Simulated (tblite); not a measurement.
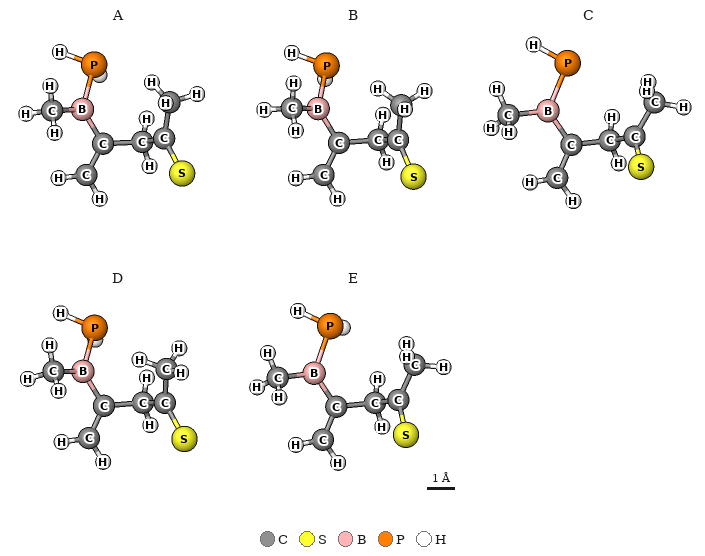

5 geometries from one relaxation of C$_{6}$H$_{12}$BPS, in shuffled order. The picture is a ball-and-stick view, seen face on.

Theory: GFN2-xTB geometry optimisation, gas phase (tblite 0.8.0). 

**Put them in the order of the run, from the start to the converged end.**

C, E, A, B, D. They are steps 0, 59, 92, 121, 189, at +32.0 kcal/mol, +2.45 kcal/mol, +1.22 kcal/mol, +0.40 kcal/mol relative to the last. An H atom moves most after the best rigid fit: 2.15 Å. Largest moves by element: H 2.15 Å, P 0.87 Å, C 0.84 Å, S 0.73 Å, B 0.26 Å. Among the contacts that change: C–S 1.442 → 1.624 Å, H–P 1.456 → 1.383 Å, B–P 1.936 → 1.893 Å, B–C 1.596 → 1.556 Å. Among the angles between lasting bonds that change: H–C–H 104.3° → 110.0°, B–P–H 94.2° → 99.3°, B–C–H 108.8° → 113.4°. Among other motions, groups turn about C–C by about 60°, C–C by about 35°, B–C by about 30°. The energy falls by 32.0 kcal/mol in 189 geometry steps.

Time and hardware: the GFN2-xTB geometry optimisation behind this (21 atoms in its input) took 1.9 s of wall time on one thread of Arm Neoverse V1, with a peak memory of 0.18 GiB. The host was shared with other jobs.
